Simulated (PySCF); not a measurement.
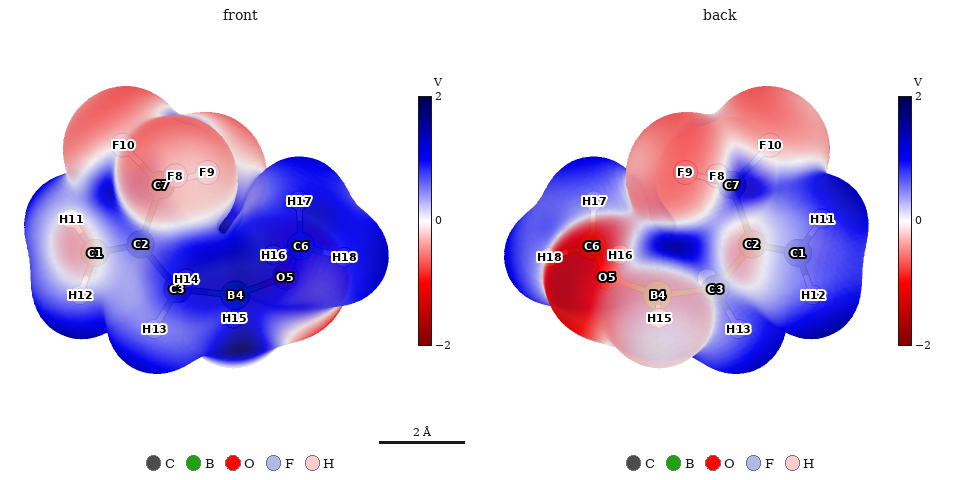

C5H8BF3O (SMILES C=C(CBOC)C(F)(F)F). The electrostatic potential painted on the density surface at 0.004 e/bohr³, seen from the front and from behind; the colour scale runs from red (negative) to blue (positive).

Geometry: GFN2-xTB.

The calculation used PBE0/pcSseg-1, SCF density, gas phase, non-relativistic in PySCF.

Input

```
{"job": {"kind": "nmr", "xc": "PBE0", "basis": "pcSseg-1"}, "charge": 0, "multiplicity": 1}
C     -2.307692    -1.267078    -0.118124
C     -1.241737    -0.541258     0.186597
C      0.140993    -1.060220     0.409847
B      1.074568    -0.752253    -0.879261
O      1.998681     0.177720    -0.964234
C      2.370684     1.143038    -0.009232
C     -1.360433     0.957247     0.265563
F     -0.740041     1.472121     1.345998
F     -0.800132     1.571580    -0.798128
F     -2.624586     1.398273     0.320354
H     -3.272561    -0.823780    -0.292197
H     -2.238676    -2.337003    -0.197695
H      0.080892    -2.136676     0.563108
H      0.546523    -0.610199     1.317846
H      0.938750    -1.402874    -1.846103
H      2.190136     0.807628     1.014226
H      1.802470     2.058151    -0.188144
H      3.433402     1.351900    -0.142078
```

Launched as:

```sh
OMP_NUM_THREADS=1 python probes_run.py task.json out
```

Question: Which sites attract a positive test charge, and which a negative one?

Answer: A positive charge is drawn to the negative regions and a negative charge to the positive ones. The most negative region (about −1.4 V) lies over O5, the most positive (about +1.6 V) over C3, B4 and C7. O5 is a likely acceptor of a hydrogen bond.

The PBE0/pcSseg-1 NMR shielding run behind this (18 atoms in its input) took 53 s (wall time) on one thread of Arm Neoverse V1, with a peak memory of 0.94 GiB. The host was shared, so the time is rough.
